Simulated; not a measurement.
Abstraction of Cl: C2H5AlCl2 + NbCl4 → C2H5AlCl + NbCl5

Species: C2H5AlCl2 (ethylaluminum dichloride) `C[CH2][Al]([Cl])[Cl]`, singlet; NbCl4 `[Cl][Nb]([Cl])([Cl])[Cl]`, doublet; C2H5AlCl `C[CH2][Al][Cl]`, doublet; NbCl5 `[Cl][Nb]([Cl])([Cl])([Cl])[Cl]`, singlet. A radical takes Cl: the energy is the difference in strength between the Al–Cl bond broken and the Nb–Cl bond made.

Shapes, held fixed at every level: PBE0-D4/def2-TZVP. Flexible molecules stand in one conformer, not always the lowest. Programs: an electronic-structure code. Electronic energies: no zero-point or thermal term.

```csv
level,kind,ΔE (kJ/mol),less CCSD(T)/def2-TZVPP,core time (sum over the molecules)
SPW92/def2-TZVPP,LDA,+142.5,-75.1,54 s
PBE-D4/def2-TZVPP,GGA,+162.0,-55.6,94 s
B3LYP-D4/def2-TZVPP,global hybrid,+204.3,-13.3,3.7 min
MP2/def2-SVP,perturbation theory,+176.5,-41.1,–
MP2/def2-TZVPP,perturbation theory,+178.4,-39.2,–
CCSD(T)/def2-SVP,coupled cluster or CI,+211.3,-6.3,52 s
CCSD(T)/def2-TZVPP,coupled cluster or CI,+217.6,0.0,7.6 min
```

The highest level, CCSD(T)/def2-TZVPP, gives ΔE = +217.6 kJ/mol; the levels span +142.5 to +217.6. The column of differences is taken from that level and isn't an error. No measured value is set beside it here. Open shells run unrestricted unless RO is named. For atoms past krypton def2 sets carry core potentials with scalar relativity. Correlated rows may include outer-core shells of Nb, which these sets cover unevenly. Core time is wall time times threads, on shared x86 and Arm servers, and rough.

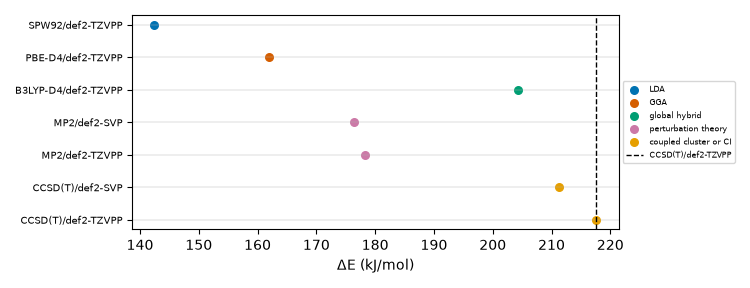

The values of the table, level by level.

Timing: 23 timed runs behind this (inputs of 5 to 10 atoms) needed 1.6 s to 3.2 min of wall time each (median 7.5 s), on 2 to 4 threads of AMD EPYC 7R13 or Intel Xeon Platinum 8259CL, plus one NVIDIA H100 GPU for 7 of the runs. The hosts and some GPUs were shared with other jobs. The program was a development build.
